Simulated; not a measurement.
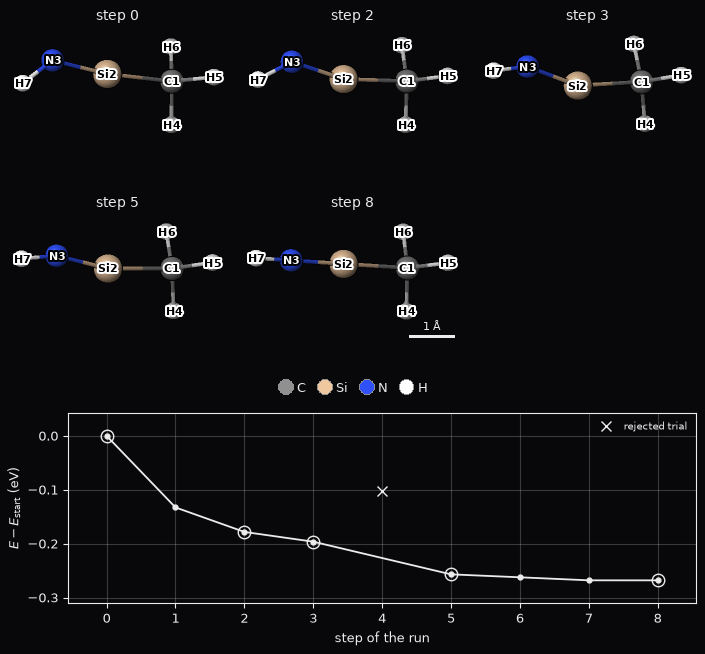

Frames of a relaxation of CH$_{4}$NSi (charge +1), marked on the history of the run. A ball-and-stick model, seen from a free direction.

Level of theory: RKS PBE0-D4/def2-TZVP. Set-up: force threshold 0.005 eV/Å; at most 200 steps.

Q: What happens along the run?

A: The energy falls by 0.268 eV in 7 accepted moves (8 points after the start). The largest force component goes from 2.5 to 0.0025 eV/Å. The line search rejected the trial step at point 4 of the run, counted from 0. N3 moves most after the best rigid fit: 0.31 Å. By element the largest moves are N 0.31 Å, H 0.27 Å, Si 0.07 Å, C 0.02 Å. Some distances before and after: Si2–N3 1.583 → 1.501 Å, C1–Si2 1.848 → 1.824 Å, N3–H7 1.015 → 1.003 Å, C1–H4 1.099 → 1.094 Å. Bond angles that change, for instance: Si2–N3–H7 138.6° → 179.9°, C1–Si2–N3 174.0° → 179.9°, H4–C1–H5 108.1° → 110.9°. Cost: 22 s on 2 threads of Intel Xeon Platinum 8259CL @ 2.50GHz, on a shared host. From step 0 to 2: Si2 moves most (0.12 Å), energy −0.178 eV. From step 2 to 3: H7 moves most (0.20 Å), energy −0.018 eV. From step 3 to 5: Si2 moves most (0.09 Å), energy −0.061 eV. From step 5 to 8: Si and N atoms move most (0.11 Å), energy −0.011 eV.

| step | E − E(0), eV | largest force component, eV/Å | note |
| --- | --- | --- | --- |
| 0 | 0.0000 | 2.5095 |  |
| 1 | -0.1327 | 1.2165 |  |
| 2 | -0.1782 | 0.6598 |  |
| 3 | -0.1963 | 1.9292 |  |
| 4 | -0.1017 | 2.3059 | rejected |
| 5 | -0.2569 | 0.3312 |  |
| 6 | -0.2624 | 0.3980 |  |
| 7 | -0.2680 | 0.0170 |  |
| 8 | -0.2680 | 0.0025 |  |
